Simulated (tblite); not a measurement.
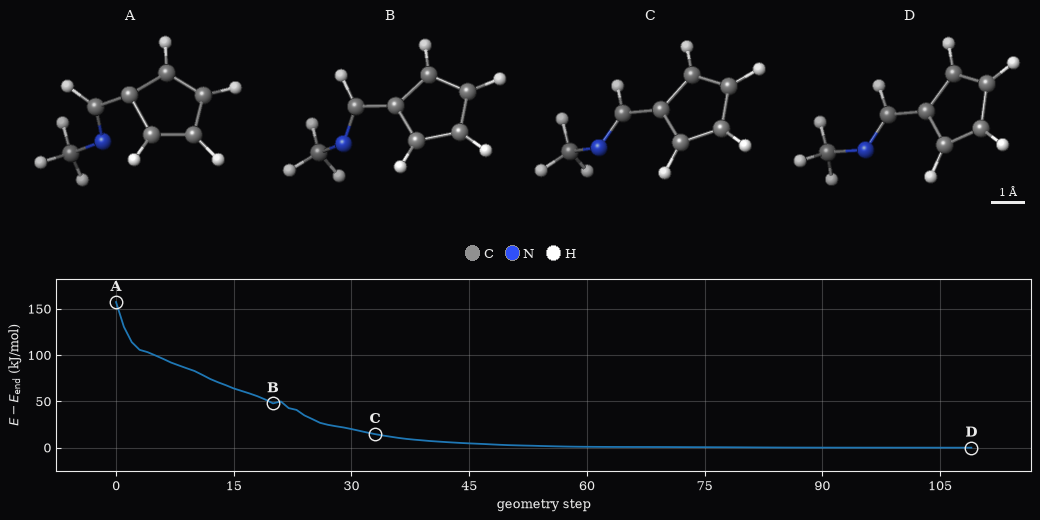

Frames of a relaxation of C7H8N (multiplicity 2), marked on the history of the run. Style: ball-and-stick. Shown at a tilt.

Computed with tblite 0.8.0, GFN2-xTB geometry optimisation, gas phase. 

> Describe the path.

The largest move after the best rigid fit is that of an H atom, 1.55 Å. By element the largest moves are H 1.55 Å, C 1.11 Å, N 0.59 Å. Among the contacts that change: C–C 1.508 → 1.413 Å, C–C 1.486 → 1.428 Å, C–C 1.494 → 1.445 Å, C–C 1.318 → 1.360 Å. Bond angles that change, for instance: C–C–C 108.8° → 126.1°, C–C–C 111.0° → 126.4°, N–C–H 106.5° → 114.2°. Groups turn about C–N by about 50°. The energy falls by 157.3 kJ/mol in 109 geometry steps. From step 0 to 20: the N atom moves most (0.62 Å), energy −109.5 kJ/mol. From step 20 to 33: an H atom moves most (0.88 Å), energy −33.2 kJ/mol. From step 33 to 109: an H atom moves most (0.58 Å), energy −14.7 kJ/mol.

```csv
step,"E − E(0), kJ/mol"
0,0.00
1,-26.76
2,-43.29
3,-51.64
4,-54.07
5,-57.66
6,-61.37
7,-65.34
8,-68.47
9,-71.53
10,-74.50
15,-93.35
20,-109.47
26,-130.50
31,-139.11
36,-146.79
41,-150.73
46,-153.07
52,-155.05
57,-156.08
62,-156.51
67,-156.61
73,-156.76
78,-156.90
83,-157.12
88,-157.25
93,-157.30
99,-157.31
104,-157.33
109,-157.34
```

Time and hardware: the GFN2-xTB geometry optimisation behind this (16 atoms in its input) took 1 s (wall time) on one thread of Intel Xeon Platinum 8259CL, with a peak memory of 0.18 GiB. The host was shared with other jobs, which can slow a run.
